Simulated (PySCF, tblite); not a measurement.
# C₆H₁₂O₃: changes of charge, part 2 of 2

tblite 0.8.0 and PySCF 2.14.0. Atoms count from 0. Earlier steps stand in the parts before.

## 9. Geometry optimisation at PBE-D3(BJ)/def2-SVP

This step treats C₆H₁₂O₃+ (doublet), labelled `C1COCC[O+]CCO1` (the label fixes atoms and charge, not where charge and spin sit).

The job: settings as JSON, then the geometry in Å.

```
{"job": {"xc": "PBE", "basis": "def2-SVP", "d3": "d3bj", "grid": 1, "kind": "geom"}, "charge": 1, "multiplicity": 2}
C      1.179028    -1.472517     0.388066
C      1.688817    -0.272490    -0.475235
O      1.796916     0.907245     0.244675
C      0.647756     1.454504     0.794003
C     -0.408158     1.866783    -0.282632
O     -0.915069     0.785981    -0.994705
C     -1.835867    -0.070688    -0.347316
C     -1.185590    -1.441238    -0.063388
O     -0.118800    -1.299152     0.854606
H      1.273777    -2.373585    -0.230621
H      1.811300    -1.554997     1.277118
H      0.990246    -0.147381    -1.320281
H      2.690881    -0.499925    -0.845386
H      0.165526     0.735291     1.478014
H      0.961680     2.344263     1.344215
H     -1.199537     2.417581     0.240589
H      0.079390     2.511851    -1.019597
H     -2.206237     0.371085     0.581979
H     -2.671949    -0.223696    -1.038107
H     -0.848834    -1.899752    -0.997359
H     -1.933635    -2.084950     0.411787
```

Output:

```text
step   0  E = -460.26602632  max force = 0.041535
step   1  E = -460.30250183  max force = 0.043871
step   2  E = -460.31182110  max force = 0.015522
step   3  E = -460.31309441  max force = 0.006432
step   4  E = -460.31348804  max force = 0.002528
step   5  E = -460.31360453  max force = 0.002507
step   6  E = -460.31368263  max force = 0.002439
step   7  E = -460.31370517  max force = 0.001403
step   8  E = -460.31371508  max force = 0.000447
optimisation converged
```

Wall time 15 min (1 thread of Arm Neoverse V1, shared host); peak memory 1 GiB.

The steps of the relaxation:

| step | energy from step 0 (eV) | largest force component (eV/Å) |
| --- | --- | --- |
| 0 | 0.0000 | 2.1358 |
| 1 | -0.9925 | 2.2559 |
| 2 | -1.2461 | 0.7982 |
| 3 | -1.2808 | 0.3307 |
| 4 | -1.2915 | 0.1300 |
| 5 | -1.2947 | 0.1289 |
| 6 | -1.2968 | 0.1254 |
| 7 | -1.2974 | 0.0721 |
| 8 | -1.2977 | 0.0230 |

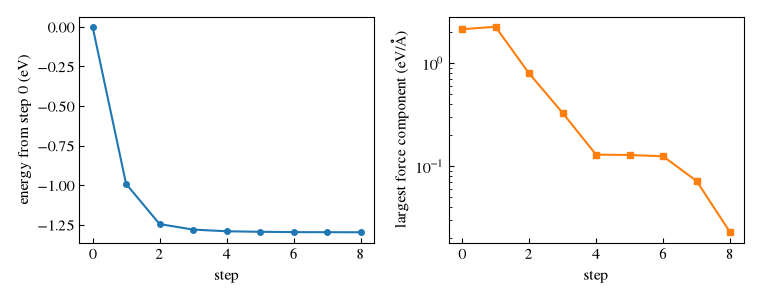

Energy and largest force along the relaxation.

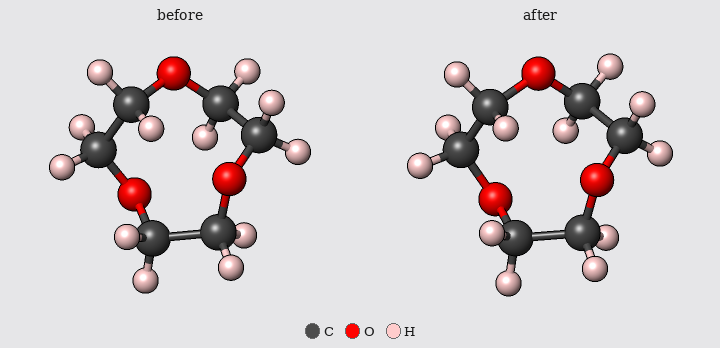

Before and after, at one scale.

Distances of close pairs at the start and the end, largest changes first:

| bond | before (Å) | after (Å) | change (Å) |
| --- | --- | --- | --- |
| C4–O5 | 1.390 | 1.435 | +0.045 |
| C3–C4 | 1.563 | 1.519 | -0.045 |
| O2–C3 | 1.386 | 1.426 | +0.039 |
| C0–C1 | 1.564 | 1.590 | +0.026 |
| C3–H13 | 1.103 | 1.123 | +0.019 |
| C6–H17 | 1.094 | 1.112 | +0.019 |
| C4–H15 | 1.097 | 1.115 | +0.018 |
| C3–H14 | 1.092 | 1.110 | +0.018 |

The final coordinates are the input of the step that follows.

| at the end point | value |
| --- | --- |
| point group (found at 0.08 Å tolerance) | C1 |
| rotational constants (GHz, main isotopes) | 1.944, 1.869, 1.146 |
| ⟨S²⟩ | 0.751 |

## 10. Single point (C6H12O3): wB97X-D3(BJ)/ma-def2-SVP

Geometry: PBE-D3(BJ)/def2-SVP, that of another charge or spin state.

The job: settings as JSON, then the geometry in Å.

```
{"job": {"kind": "sp", "xc": "wB97X", "basis": "ma-def2-SVP", "d3": "d3bj", "grid": 2}, "charge": 0, "multiplicity": 1}
C      1.204064    -1.535327     0.308442
C      1.724951    -0.232551    -0.439459
O      1.769157     0.837438     0.442504
C      0.561154     1.511079     0.788244
C     -0.399757     1.874625    -0.330277
O     -1.033519     0.779463    -1.006682
C     -1.845837    -0.082418    -0.264957
C     -1.185788    -1.478222    -0.073748
O     -0.089985    -1.414229     0.813094
H      1.273426    -2.351167    -0.447940
H      1.867704    -1.726535     1.172089
H      1.122524    -0.043608    -1.350188
H      2.770089    -0.479093    -0.719151
H      0.078960     0.895231     1.593650
H      0.880094     2.451899     1.284113
H     -1.182188     2.544168     0.098460
H      0.121593     2.443847    -1.125490
H     -2.135541     0.335197     0.724187
H     -2.765549    -0.277341    -0.860475
H     -0.892928    -1.901952    -1.057662
H     -1.949062    -2.127258     0.406967
```

Output:

```text
coarse grid: 17216 points
cycle   1  E = -461.0799241555  dE =  1.471e+00  |g| = 8.946e-01  |ddm| = 5.231e+00
cycle   2  E = -461.0778131558  dE =  2.111e-03  |g| = 9.615e-01  |ddm| = 1.949e+00
cycle   3  E = -461.2411477098  dE = -1.633e-01  |g| = 6.063e-02  |ddm| = 9.361e-01
cycle   4  E = -461.2420193079  dE = -8.716e-04  |g| = 2.093e-02  |ddm| = 1.304e-01
cycle   5  E = -461.2421331076  dE = -1.138e-04  |g| = 6.085e-03  |ddm| = 5.280e-02
cycle   6  E = -461.2421435792  dE = -1.047e-05  |g| = 8.149e-04  |ddm| = 1.282e-02
cycle   7  E = -461.2421438788  dE = -2.996e-07  |g| = 5.237e-04  |ddm| = 4.174e-03
final grid: 165336 points
cycle   8  E = -461.3293712887  dE = -4.007e-05  |g| = 9.723e-03  |ddm| = 5.967e-02
cycle   9  E = -461.3293679824  dE =  3.306e-06  |g| = 1.100e-02  |ddm| = 1.930e-02
cycle  10  E = -461.3293888248  dE = -2.084e-05  |g| = 2.935e-04  |ddm| = 8.771e-03
cycle  11  E = -461.3293888534  dE = -2.863e-08  |g| = 1.724e-04  |ddm| = 1.191e-03
cycle  12  E = -461.3293888612  dE = -7.808e-09  |g| = 2.583e-05  |ddm| = 3.440e-04
converged SCF energy = -461.3293888612
```

Run time: 20 s. Hardware: 1 thread of Arm Neoverse V1, shared host; peak memory 0.81 GiB.

## 11. Single point (C6H12O3+ (doublet), C1COCC[O+]CCO1): wB97X-D3(BJ)/ma-def2-SVP

Geometry: PBE-D3(BJ)/def2-SVP.

The job, as its differences from that of step 10:

```diff
@@ -1,2 +1,2 @@
-{"job": {"kind": "sp", "xc": "wB97X", "basis": "ma-def2-SVP", "d3": "d3bj", "grid": 2}, "charge": 0, "multiplicity": 1}
+{"job": {"kind": "sp", "xc": "wB97X", "basis": "ma-def2-SVP", "d3": "d3bj", "grid": 2}, "charge": 1, "multiplicity": 2}
 C      1.204064    -1.535327     0.308442
```

Output:

```text
final grid: 165336 points
cycle   1  E = -460.9690316542  dE = -1.349e-02  |g| = 2.857e-01  |ddm| = 8.195e-01
cycle   2  E = -460.9663548942  dE =  2.677e-03  |g| = 3.070e-01  |ddm| = 6.467e-01
cycle   3  E = -461.0012529227  dE = -3.490e-02  |g| = 2.712e-02  |ddm| = 3.032e-01
cycle   4  E = -461.0016293883  dE = -3.765e-04  |g| = 6.412e-03  |ddm| = 3.906e-02
cycle   5  E = -461.0017261458  dE = -9.676e-05  |g| = 3.391e-03  |ddm| = 2.558e-02
cycle   6  E = -461.0017581875  dE = -3.204e-05  |g| = 2.243e-03  |ddm| = 1.232e-02
cycle   7  E = -461.0017837713  dE = -2.558e-05  |g| = 1.496e-03  |ddm| = 1.347e-02
cycle   8  E = -461.0017955262  dE = -1.175e-05  |g| = 1.083e-03  |ddm| = 8.057e-03
cycle   9  E = -461.0018107758  dE = -1.525e-05  |g| = 1.126e-03  |ddm| = 1.396e-02
cycle  10  E = -461.0018155073  dE = -4.732e-06  |g| = 9.101e-04  |ddm| = 5.523e-03
cycle  11  E = -461.0018237446  dE = -8.237e-06  |g| = 8.957e-04  |ddm| = 1.198e-02
cycle  12  E = -461.0018288950  dE = -5.150e-06  |g| = 6.283e-04  |ddm| = 1.066e-02
cycle  13  E = -461.0018316033  dE = -2.708e-06  |g| = 4.434e-04  |ddm| = 1.020e-02
cycle  14  E = -461.0018323358  dE = -7.325e-07  |g| = 2.035e-04  |ddm| = 4.827e-03
cycle  15  E = -461.0018325161  dE = -1.802e-07  |g| = 1.031e-04  |ddm| = 2.686e-03
cycle  16  E = -461.0018325549  dE = -3.884e-08  |g| = 4.947e-05  |ddm| = 1.633e-03
cycle  17  E = -461.0018325612  dE = -6.278e-09  |g| = 4.112e-05  |ddm| = 5.055e-04
converged SCF energy = -461.0018325612
```

Run time: 60 s. Hardware: 1 thread of Arm Neoverse V1, shared host; peak memory 0.85 GiB.

## 12. Changes of charge: wB97X-D3(BJ)/ma-def2-SVP

This step combines the energies above: geometries from PBE-D3(BJ)/def2-SVP, zero-point and thermal terms from GFN2-xTB.

The job: settings as JSON, then the geometry in Å.

```
{"job": {"kind": "rx", "dirs": [1], "geom": {"xc": "PBE", "basis": "def2-SVP", "d3": "d3bj", "grid": 1}, "level": {"xc": "wB97X", "basis": "ma-def2-SVP", "d3": "d3bj"}}, "charge": 0, "multiplicity": 1}
C      1.199230    -1.499476     0.390527
C      1.686861    -0.317933    -0.448279
O      1.809943     0.911110     0.251874
C      0.615156     1.479949     0.766719
C     -0.413964     1.895694    -0.284430
O     -0.999380     0.839985    -1.035860
C     -1.820936    -0.068565    -0.324475
C     -1.169989    -1.433175    -0.085449
O     -0.133234    -1.413201     0.879270
H      1.335383    -2.431257    -0.216030
H      1.834082    -1.592695     1.296031
H      1.047885    -0.206044    -1.353140
H      2.714082    -0.563317    -0.794104
H      0.139398     0.810584     1.518660
H      0.933117     2.403392     1.297136
H     -1.206396     2.498625     0.228670
H      0.072496     2.551534    -1.036057
H     -2.148679     0.358363     0.652486
H     -2.739721    -0.239094    -0.932171
H     -0.812020    -1.843819    -1.058725
H     -1.963832    -2.120330     0.288715
```

Output (the driver's rows laid out field by field):

```text
ionisation and electron attachment, wB97X-D3(BJ)/ma-def2-SVP // PBE-D3(BJ)/def2-SVP

row 1
  change                  oxidation
  charge                  1
  multiplicity            2
  vertical_ev             9.3367
  vertical_s2             0.755
  formula                 C6H12O3
  smiles                  C1COCC[O+]CCO1
  kept                    yes
  pieces                  1
  point_group             C1
  adiabatic_electronic_ev 9.1019
  adiabatic_ev            8.9948
  free_energy_ev          8.9522
  s2                      0.756
  bonds_moved             0 1 1.529 1.59; 1 2 1.42 1.387; 0 8 1.422 1.394; 6 7 1.531 1.556
  spin_on                 8 O 0.347; 2 O 0.331
  charge_moved            8 O 0.218; 2 O 0.216
  vertical_back_ev        8.9133
  relaxation_parent_ev    0.1886
  relaxation_ion_ev       0.2348
  reorganisation_ev       0.4234
```

Wall time 20 min (1 thread of Arm Neoverse V1, shared host); peak memory 0.85 GiB.

Energy taken up on oxidation, or given off on reduction (eV; adiabatic with zero-point energy):

| change | product | vertical | adiabatic | free energy | reorganisation | ⟨S²⟩ |
| --- | --- | --- | --- | --- | --- | --- |
| oxidation (multiplicity 2) | C1COCC[O+]CCO1 | 9.34 | 8.99 | 8.95 | 0.42 | 0.76 |

On oxidation to multiplicity 2 charge changes most on O8 (+0.22 e), O2 (+0.22 e); the spin sits on O8 (0.35), O2 (0.33); the bond C0–C1 goes from 1.529 to 1.590 Å.

## 13. Results

The summary covers parts 1 to 2.

```
                                    quantity                                value
   strongest single infrared mode (GFN2-xTB)                1130 cm⁻¹, 128 km/mol
                zero-point energy (GFN2-xTB)                       112.0 kcal/mol
                                 point group                                   C2
        rotational constants (main isotopes)                 1.93, 1.88, 1.15 GHz
ionisation energy (wB97X-D3(BJ)/ma-def2-SVP)  vertical 9.34 eV, adiabatic 8.99 eV
```

In words: No mode is imaginary among the 57: a minimum at this level. The strongest single mode, at 1130 cm⁻¹, has its largest shares on O2, C3 and C1 (the list is cut at 3 atoms). GFN2-xTB is a fitted tight-binding method: band positions and strengths are rough. Its intensities can rank the bands wrongly. Relaxing lowered the energy by 0.100 eV in 3 steps; the close pair that moved most is C6–H17, from 1.095 to 1.115 Å (PBE/def2-SVP). At wB97X-D3(BJ)/ma-def2-SVP, relaxation with the zero-point term after oxidation moves the energy taken up from 9.34 eV (vertical) to 8.99 eV (adiabatic, with zero-point energy).
